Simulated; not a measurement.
# CH₄BF: molecular dynamics (part 1 of 2)

CH₄BF, computed with RKS B3LYP/def2-SVP.

It belongs to a series of runs on one base structure; here: dynamics from the last frame of an earlier run.

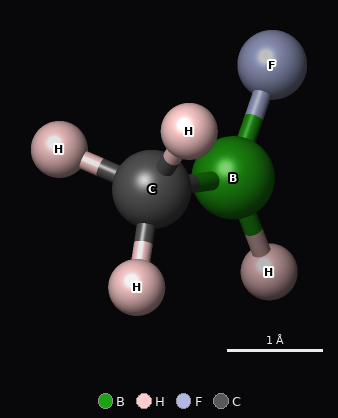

The structure as given in the input (ball-and-stick view, seen at a tilt).

Input
```yaml
crystal:
  periodic: [false, false, false]
  atoms:
    - { symbol: B, position_ang: [-0.016245, -0.169265, -0.040331] }
    - { symbol: H, position_ang: [0.116553, -0.60415, 1.170424] }
    - { symbol: F, position_ang: [1.177571, 0.108713, -0.611158] }
    - { symbol: C, position_ang: [-1.411234, 0.031171, -0.810069] }
    - { symbol: H, position_ang: [-2.26894, -0.1466, -0.168436] }
    - { symbol: H, position_ang: [-1.496773, 1.004871, -1.341104] }
    - { symbol: H, position_ang: [-1.430912, -0.721056, -1.588923] }
basis:
  gaussian: { orbitals: def2-SVP }
hamiltonian:
  xc: b3lyp
md:
  timestep: 0.5
  n_steps: 100
  ensemble: nvt_langevin
  temperature: 2000.0
  initial_velocities: maxwell_boltzmann
  seed: 100902
  friction: 0.01
```

Command:
```bash
dft run input.yaml --threads 1 --pin off --max-ram 2048MiB --backend cpu --events-out ev --progress --plain --runs-dir out
```

Output
```
Engine: dft, x86_64-unknown-linux-gnu
Functional definition: B3LYP
  parameter a0 = 0.2
  parameter ax = 0.72
  parameter ac = 0.81
  exchange = (1 - a0 - ax)*slater_x + ax*b88_x + a0*exact_x
  correlation = (1 - ac)*vwn_rpa_c + ac*lyp_c
687 factors; integrals over basis functions are off by at most 3.1e-4 eV
mean field evaluation 1: about -4488.7985 eV, gradient 4.6e1 eV
mean field evaluation 2: about -4487.0065 eV, gradient 5.4e1 eV
mean field evaluation 4: about -4493.5562 eV, gradient 2.6e0 eV
mean field evaluation 8: about -4493.5669 eV, gradient 5.4e-2 eV
mean field -4493.56690092 eV, -165.1355377598 hartree, gradient 2.3e-5 eV, S^2 0.000000; 0 other end points of the search recorded, 0 dependent functions left out
the calculation of the forces begins
reference -4493.56710031 eV, -165.1355450872 hartree; 12, 12 occupied and 50, 50 virtual orbitals, 687 factors
md step     0: t =     0.00 fs  T =  1714.3 K  F+E_penalty+E_count = -4493.56690092 eV  E_kin = 1.551120 eV  (23 SCF iters)
these checks for a lower state are left out or cut short: starts, cluster_reference, orbital_swaps, neighbouring_geometries, increment
687 factors; integrals over basis functions are off by at most 3.1e-4 eV
mean field evaluation 16: about -4493.5351 eV, gradient 6.3e-3 eV
mean field -4493.53368748 eV, -165.1343171884 hartree, gradient 4.1e-5 eV, S^2 0.000000; 0 other end points of the search recorded, 0 dependent functions left out
the calculation of the forces begins
reference -4493.53388655 eV, -165.1343245041 hartree; 12, 12 occupied and 50, 50 virtual orbitals, 687 factors
md step     1: t =     0.50 fs  T =  1734.2 K  F+E_penalty+E_count = -4493.53368748 eV  E_kin = 1.569109 eV  (23 SCF iters)
[... from here on the SCF iterations and repeated set-up lines of each step are left out, up to the last step ...]
md step     2: t =     1.00 fs  T =  1628.5 K  F+E_penalty+E_count = -4493.47406095 eV  E_kin = 1.473522 eV  (23 SCF iters)
md step     3: t =     1.50 fs  T =  1367.6 K  F+E_penalty+E_count = -4493.40194220 eV  E_kin = 1.237456 eV  (23 SCF iters)
md step     4: t =     2.00 fs  T =  1255.3 K  F+E_penalty+E_count = -4493.33091289 eV  E_kin = 1.135779 eV  (23 SCF iters)
md step     5: t =     2.50 fs  T =  1061.8 K  F+E_penalty+E_count = -4493.26737425 eV  E_kin = 0.960769 eV  (23 SCF iters)
md step     6: t =     3.00 fs  T =  1004.7 K  F+E_penalty+E_count = -4493.21641961 eV  E_kin = 0.909108 eV  (24 SCF iters)
md step     7: t =     3.50 fs  T =   944.1 K  F+E_penalty+E_count = -4493.18184407 eV  E_kin = 0.854218 eV  (24 SCF iters)
md step     8: t =     4.00 fs  T =   952.8 K  F+E_penalty+E_count = -4493.15680555 eV  E_kin = 0.862146 eV  (24 SCF iters)
md step     9: t =     4.50 fs  T =   920.4 K  F+E_penalty+E_count = -4493.13386611 eV  E_kin = 0.832751 eV  (24 SCF iters)
md step    10: t =     5.00 fs  T =   900.4 K  F+E_penalty+E_count = -4493.11511065 eV  E_kin = 0.814664 eV  (24 SCF iters)
md step    11: t =     5.50 fs  T =   954.6 K  F+E_penalty+E_count = -4493.09768531 eV  E_kin = 0.863734 eV  (24 SCF iters)
md step    12: t =     6.00 fs  T =   964.1 K  F+E_penalty+E_count = -4493.07555128 eV  E_kin = 0.872307 eV  (24 SCF iters)
md step    13: t =     6.50 fs  T =   942.0 K  F+E_penalty+E_count = -4493.04447358 eV  E_kin = 0.852332 eV  (24 SCF iters)
md step    14: t =     7.00 fs  T =   891.4 K  F+E_penalty+E_count = -4493.01396168 eV  E_kin = 0.806534 eV  (24 SCF iters)
md step    15: t =     7.50 fs  T =  1005.9 K  F+E_penalty+E_count = -4493.00435428 eV  E_kin = 0.910172 eV  (24 SCF iters)
md step    16: t =     8.00 fs  T =   948.1 K  F+E_penalty+E_count = -4493.02606074 eV  E_kin = 0.857836 eV  (24 SCF iters)
md step    17: t =     8.50 fs  T =   930.5 K  F+E_penalty+E_count = -4493.06593917 eV  E_kin = 0.841970 eV  (24 SCF iters)
md step    18: t =     9.00 fs  T =  1039.4 K  F+E_penalty+E_count = -4493.10098133 eV  E_kin = 0.940501 eV  (24 SCF iters)
md step    19: t =     9.50 fs  T =  1069.0 K  F+E_penalty+E_count = -4493.11001241 eV  E_kin = 0.967257 eV  (24 SCF iters)
md step    20: t =    10.00 fs  T =  1158.8 K  F+E_penalty+E_count = -4493.09073562 eV  E_kin = 1.048493 eV  (24 SCF iters)
md step    21: t =    10.50 fs  T =  1069.0 K  F+E_penalty+E_count = -4493.06172474 eV  E_kin = 0.967279 eV  (24 SCF iters)
md step    22: t =    11.00 fs  T =   984.8 K  F+E_penalty+E_count = -4493.04499168 eV  E_kin = 0.891058 eV  (24 SCF iters)
md step    23: t =    11.50 fs  T =  1042.8 K  F+E_penalty+E_count = -4493.03203855 eV  E_kin = 0.943574 eV  (23 SCF iters)
md step    24: t =    12.00 fs  T =  1035.0 K  F+E_penalty+E_count = -4493.01115601 eV  E_kin = 0.936491 eV  (23 SCF iters)
md step    25: t =    12.50 fs  T =   967.3 K  F+E_penalty+E_count = -4492.97747005 eV  E_kin = 0.875272 eV  (22 SCF iters)
md step    26: t =    13.00 fs  T =   873.8 K  F+E_penalty+E_count = -4492.92725647 eV  E_kin = 0.790622 eV  (23 SCF iters)
md step    27: t =    13.50 fs  T =   843.8 K  F+E_penalty+E_count = -4492.87740338 eV  E_kin = 0.763532 eV  (23 SCF iters)
md step    28: t =    14.00 fs  T =   867.4 K  F+E_penalty+E_count = -4492.85744545 eV  E_kin = 0.784810 eV  (23 SCF iters)
md step    29: t =    14.50 fs  T =   884.7 K  F+E_penalty+E_count = -4492.86968581 eV  E_kin = 0.800529 eV  (23 SCF iters)
md step    30: t =    15.00 fs  T =   917.2 K  F+E_penalty+E_count = -4492.88786011 eV  E_kin = 0.829891 eV  (23 SCF iters)
md step    31: t =    15.50 fs  T =   965.4 K  F+E_penalty+E_count = -4492.90810569 eV  E_kin = 0.873468 eV  (23 SCF iters)
md step    32: t =    16.00 fs  T =  1032.0 K  F+E_penalty+E_count = -4492.92294933 eV  E_kin = 0.933759 eV  (23 SCF iters)
md step    33: t =    16.50 fs  T =   968.1 K  F+E_penalty+E_count = -4492.92896837 eV  E_kin = 0.875919 eV  (23 SCF iters)
md step    34: t =    17.00 fs  T =   872.2 K  F+E_penalty+E_count = -4492.92941685 eV  E_kin = 0.789195 eV  (23 SCF iters)
md step    35: t =    17.50 fs  T =   921.4 K  F+E_penalty+E_count = -4492.93082027 eV  E_kin = 0.833715 eV  (23 SCF iters)
md step    36: t =    18.00 fs  T =   878.4 K  F+E_penalty+E_count = -4492.94125588 eV  E_kin = 0.794804 eV  (22 SCF iters)
md step    37: t =    18.50 fs  T =   922.8 K  F+E_penalty+E_count = -4492.97562463 eV  E_kin = 0.834927 eV  (23 SCF iters)
md step    38: t =    19.00 fs  T =  1029.4 K  F+E_penalty+E_count = -4493.04802162 eV  E_kin = 0.931430 eV  (24 SCF iters)
md step    39: t =    19.50 fs  T =  1241.1 K  F+E_penalty+E_count = -4493.16875082 eV  E_kin = 1.122990 eV  (24 SCF iters)
md step    40: t =    20.00 fs  T =  1443.6 K  F+E_penalty+E_count = -4493.30304890 eV  E_kin = 1.306163 eV  (23 SCF iters)
md step    41: t =    20.50 fs  T =  1595.4 K  F+E_penalty+E_count = -4493.38770960 eV  E_kin = 1.443514 eV  (24 SCF iters)
md step    42: t =    21.00 fs  T =  1709.6 K  F+E_penalty+E_count = -4493.39527503 eV  E_kin = 1.546909 eV  (24 SCF iters)
md step    43: t =    21.50 fs  T =  1482.0 K  F+E_penalty+E_count = -4493.34046247 eV  E_kin = 1.340921 eV  (24 SCF iters)
md step    44: t =    22.00 fs  T =  1396.5 K  F+E_penalty+E_count = -4493.27126662 eV  E_kin = 1.263623 eV  (23 SCF iters)
md step    45: t =    22.50 fs  T =  1381.7 K  F+E_penalty+E_count = -4493.23220515 eV  E_kin = 1.250184 eV  (24 SCF iters)
md step    46: t =    23.00 fs  T =  1488.9 K  F+E_penalty+E_count = -4493.24093597 eV  E_kin = 1.347184 eV  (24 SCF iters)
md step    47: t =    23.50 fs  T =  1381.8 K  F+E_penalty+E_count = -4493.26942003 eV  E_kin = 1.250306 eV  (24 SCF iters)
md step    48: t =    24.00 fs  T =  1370.6 K  F+E_penalty+E_count = -4493.28205380 eV  E_kin = 1.240146 eV  (24 SCF iters)
md step    49: t =    24.50 fs  T =  1325.3 K  F+E_penalty+E_count = -4493.26620517 eV  E_kin = 1.199194 eV  (23 SCF iters)
md step    50: t =    25.00 fs  T =  1270.0 K  F+E_penalty+E_count = -4493.22454098 eV  E_kin = 1.149119 eV  (23 SCF iters)
md step    51: t =    25.50 fs  T =  1177.4 K  F+E_penalty+E_count = -4493.16406049 eV  E_kin = 1.065367 eV  (23 SCF iters)
md step    52: t =    26.00 fs  T =  1024.8 K  F+E_penalty+E_count = -4493.09472104 eV  E_kin = 0.927276 eV  (23 SCF iters)
md step    53: t =    26.50 fs  T =   974.1 K  F+E_penalty+E_count = -4493.03121282 eV  E_kin = 0.881389 eV  (22 SCF iters)
md step    54: t =    27.00 fs  T =   894.1 K  F+E_penalty+E_count = -4492.98407451 eV  E_kin = 0.808960 eV  (23 SCF iters)
md step    55: t =    27.50 fs  T =   850.7 K  F+E_penalty+E_count = -4492.94082475 eV  E_kin = 0.769689 eV  (23 SCF iters)
md step    56: t =    28.00 fs  T =   780.6 K  F+E_penalty+E_count = -4492.89596236 eV  E_kin = 0.706285 eV  (24 SCF iters)
md step    57: t =    28.50 fs  T =   758.5 K  F+E_penalty+E_count = -4492.86239440 eV  E_kin = 0.686278 eV  (24 SCF iters)
md step    58: t =    29.00 fs  T =   828.0 K  F+E_penalty+E_count = -4492.84319563 eV  E_kin = 0.749187 eV  (24 SCF iters)
md step    59: t =    29.50 fs  T =   868.6 K  F+E_penalty+E_count = -4492.84149110 eV  E_kin = 0.785956 eV  (24 SCF iters)
md step    60: t =    30.00 fs  T =   944.9 K  F+E_penalty+E_count = -4492.86156925 eV  E_kin = 0.854982 eV  (24 SCF iters)
md step    61: t =    30.50 fs  T =   933.6 K  F+E_penalty+E_count = -4492.89728879 eV  E_kin = 0.844725 eV  (24 SCF iters)
md step    62: t =    31.00 fs  T =   924.3 K  F+E_penalty+E_count = -4492.93778935 eV  E_kin = 0.836282 eV  (23 SCF iters)
md step    63: t =    31.50 fs  T =   968.9 K  F+E_penalty+E_count = -4492.98166959 eV  E_kin = 0.876662 eV  (24 SCF iters)
md step    64: t =    32.00 fs  T =   944.8 K  F+E_penalty+E_count = -4493.01036448 eV  E_kin = 0.854892 eV  (24 SCF iters)
md step    65: t =    32.50 fs  T =  1001.6 K  F+E_penalty+E_count = -4493.01129993 eV  E_kin = 0.906310 eV  (24 SCF iters)
md step    66: t =    33.00 fs  T =   949.4 K  F+E_penalty+E_count = -4492.98299990 eV  E_kin = 0.859044 eV  (24 SCF iters)
md step    67: t =    33.50 fs  T =   865.2 K  F+E_penalty+E_count = -4492.94979063 eV  E_kin = 0.782809 eV  (24 SCF iters)
md step    68: t =    34.00 fs  T =   882.2 K  F+E_penalty+E_count = -4492.94827694 eV  E_kin = 0.798242 eV  (24 SCF iters)
md step    69: t =    34.50 fs  T =   879.6 K  F+E_penalty+E_count = -4492.97091104 eV  E_kin = 0.795921 eV  (23 SCF iters)
md step    70: t =    35.00 fs  T =   873.6 K  F+E_penalty+E_count = -4492.99998786 eV  E_kin = 0.790487 eV  (24 SCF iters)
md step    71: t =    35.50 fs  T =   991.3 K  F+E_penalty+E_count = -4493.02810561 eV  E_kin = 0.896926 eV  (23 SCF iters)
md step    72: t =    36.00 fs  T =   924.3 K  F+E_penalty+E_count = -4493.04635407 eV  E_kin = 0.836331 eV  (23 SCF iters)
md step    73: t =    36.50 fs  T =   954.4 K  F+E_penalty+E_count = -4493.04096564 eV  E_kin = 0.863522 eV  (23 SCF iters)
md step    74: t =    37.00 fs  T =   983.1 K  F+E_penalty+E_count = -4493.01293951 eV  E_kin = 0.889510 eV  (23 SCF iters)
md step    75: t =    37.50 fs  T =   996.3 K  F+E_penalty+E_count = -4492.98217414 eV  E_kin = 0.901462 eV  (23 SCF iters)
md step    76: t =    38.00 fs  T =   933.9 K  F+E_penalty+E_count = -4492.97388524 eV  E_kin = 0.845010 eV  (23 SCF iters)
md step    77: t =    38.50 fs  T =  1061.5 K  F+E_penalty+E_count = -4492.99106377 eV  E_kin = 0.960474 eV  (23 SCF iters)
md step    78: t =    39.00 fs  T =  1147.3 K  F+E_penalty+E_count = -4493.02203982 eV  E_kin = 1.038082 eV  (23 SCF iters)
md step    79: t =    39.50 fs  T =  1143.8 K  F+E_penalty+E_count = -4493.04986000 eV  E_kin = 1.034917 eV  (23 SCF iters)
md step    80: t =    40.00 fs  T =  1242.7 K  F+E_penalty+E_count = -4493.06762348 eV  E_kin = 1.124386 eV  (22 SCF iters)
md step    81: t =    40.50 fs  T =  1299.4 K  F+E_penalty+E_count = -4493.08898119 eV  E_kin = 1.175767 eV  (24 SCF iters)
md step    82: t =    41.00 fs  T =  1372.1 K  F+E_penalty+E_count = -4493.12892548 eV  E_kin = 1.241474 eV  (23 SCF iters)
md step    83: t =    41.50 fs  T =  1455.4 K  F+E_penalty+E_count = -4493.19450263 eV  E_kin = 1.316854 eV  (23 SCF iters)
md step    84: t =    42.00 fs  T =  1600.9 K  F+E_penalty+E_count = -4493.27421944 eV  E_kin = 1.448549 eV  (23 SCF iters)
md step    85: t =    42.50 fs  T =  1679.1 K  F+E_penalty+E_count = -4493.33939148 eV  E_kin = 1.519308 eV  (23 SCF iters)
md step    86: t =    43.00 fs  T =  1691.1 K  F+E_penalty+E_count = -4493.37118253 eV  E_kin = 1.530159 eV  (23 SCF iters)
md step    87: t =    43.50 fs  T =  1679.1 K  F+E_penalty+E_count = -4493.35844983 eV  E_kin = 1.519308 eV  (23 SCF iters)
md step    88: t =    44.00 fs  T =  1654.4 K  F+E_penalty+E_count = -4493.30364912 eV  E_kin = 1.496952 eV  (23 SCF iters)
md step    89: t =    44.50 fs  T =  1629.1 K  F+E_penalty+E_count = -4493.22661319 eV  E_kin = 1.474080 eV  (23 SCF iters)
md step    90: t =    45.00 fs  T =  1496.8 K  F+E_penalty+E_count = -4493.16073468 eV  E_kin = 1.354325 eV  (22 SCF iters)
md step    91: t =    45.50 fs  T =  1497.1 K  F+E_penalty+E_count = -4493.14171445 eV  E_kin = 1.354618 eV  (23 SCF iters)
md step    92: t =    46.00 fs  T =  1450.2 K  F+E_penalty+E_count = -4493.17193638 eV  E_kin = 1.312170 eV  (23 SCF iters)
md step    93: t =    46.50 fs  T =  1447.7 K  F+E_penalty+E_count = -4493.21969657 eV  E_kin = 1.309929 eV  (23 SCF iters)
md step    94: t =    47.00 fs  T =  1578.7 K  F+E_penalty+E_count = -4493.25086197 eV  E_kin = 1.428395 eV  (23 SCF iters)
md step    95: t =    47.50 fs  T =  1716.8 K  F+E_penalty+E_count = -4493.23568477 eV  E_kin = 1.553390 eV  (23 SCF iters)
md step    96: t =    48.00 fs  T =  1694.0 K  F+E_penalty+E_count = -4493.16726161 eV  E_kin = 1.532741 eV  (24 SCF iters)
md step    97: t =    48.50 fs  T =  1594.1 K  F+E_penalty+E_count = -4493.06821009 eV  E_kin = 1.442387 eV  (23 SCF iters)
md step    98: t =    49.00 fs  T =  1446.0 K  F+E_penalty+E_count = -4492.96321037 eV  E_kin = 1.308396 eV  (23 SCF iters)
md step    99: t =    49.50 fs  T =  1219.4 K  F+E_penalty+E_count = -4492.86950726 eV  E_kin = 1.103382 eV  (23 SCF iters)
these checks for a lower state are left out or cut short: starts, cluster_reference, orbital_swaps, neighbouring_geometries, increment
687 factors; integrals over basis functions are off by at most 4.3e-4 eV
mean field -4492.80690026 eV, -165.1076082506 hartree, gradient 3.1e-5 eV, S^2 0.000000; 0 other end points of the search recorded, 0 dependent functions left out
the calculation of the forces begins
reference -4492.80709502 eV, -165.1076154079 hartree; 12, 12 occupied and 50, 50 virtual orbitals, 687 factors
687 factors; integrals over basis functions are off by at most 4.3e-4 eV
mean field evaluation 576: about -4492.8097 eV, gradient 2.5e-2 eV
mean field -4492.80690026 eV, -165.1076082506 hartree, gradient 3.1e-5 eV, S^2 0.000000; 1 other end points of the search recorded, 0 dependent functions left out
the calculation of the forces begins
reference -4492.80709502 eV, -165.1076154079 hartree; 12, 12 occupied and 50, 50 virtual orbitals, 687 factors
md step   100: t =    50.00 fs  T =  1146.8 K  F+E_penalty+E_count = -4492.80690026 eV  E_kin = 1.037639 eV  (24 SCF iters)
```

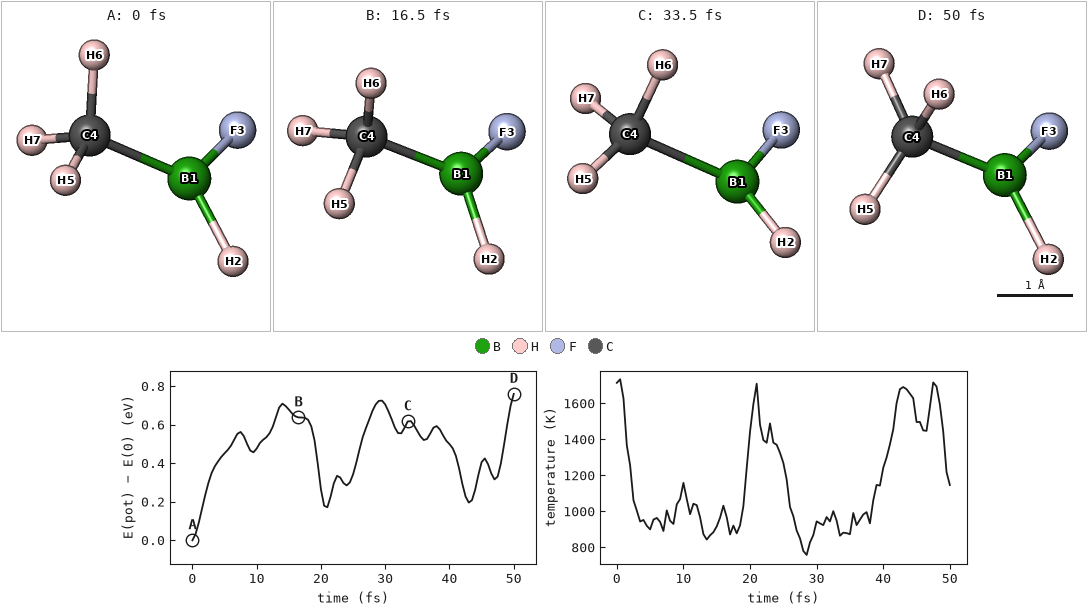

Frames of the molecular dynamics (ball-and-stick, seen at a tilt) above the curves, on which the letters mark them. The trajectory kept here has 101 frames over 50 fs. The temperature starts at 1714 K, ranges from 758 to 1734 K and averages 1183 K over the second half. The potential energy ends 0.760 eV above its first value. After an unweighted best fit of the last frame on the first, the root-mean-square displacement is 0.45 Å.

```
Total energy: -4492.80709502 eV, -165.1076154079 hartree
Atom 0 at    -0.221844    -0.165771    -0.079457 Å, force     5.161225     0.541778     1.959118 eV/Å
Atom 1 at     0.138405    -0.129938     1.190286 Å, force    -0.743444     0.151170    -1.769539 eV/Å
Atom 2 at     0.801548     0.084892    -0.927509 Å, force    -0.363861     0.245529     0.493463 eV/Å
Atom 3 at    -1.497803    -0.592340    -0.585076 Å, force    -4.143079    -0.959010    -1.762914 eV/Å
Atom 4 at    -1.854520    -1.422197     0.188408 Å, force    -0.149452     1.526275    -2.042895 eV/Å
Atom 5 at    -2.084155     0.366496    -0.531971 Å, force    -0.324603    -0.493826     0.947410 eV/Å
Atom 6 at    -1.632083    -0.663427    -1.759255 Å, force     0.563214    -1.011915     2.175357 eV/Å
Dipole moment:    -0.348106    -0.019051     0.003065 e Å
```

The B3LYP/def2-SVP dynamics run behind this (7 atoms in its input) took 4.5 min of wall time on one thread of Intel Xeon Platinum 8259CL (Skylake/Cascade Lake), with a peak memory of 0.13 GiB. The host was shared, and the program was a development build.
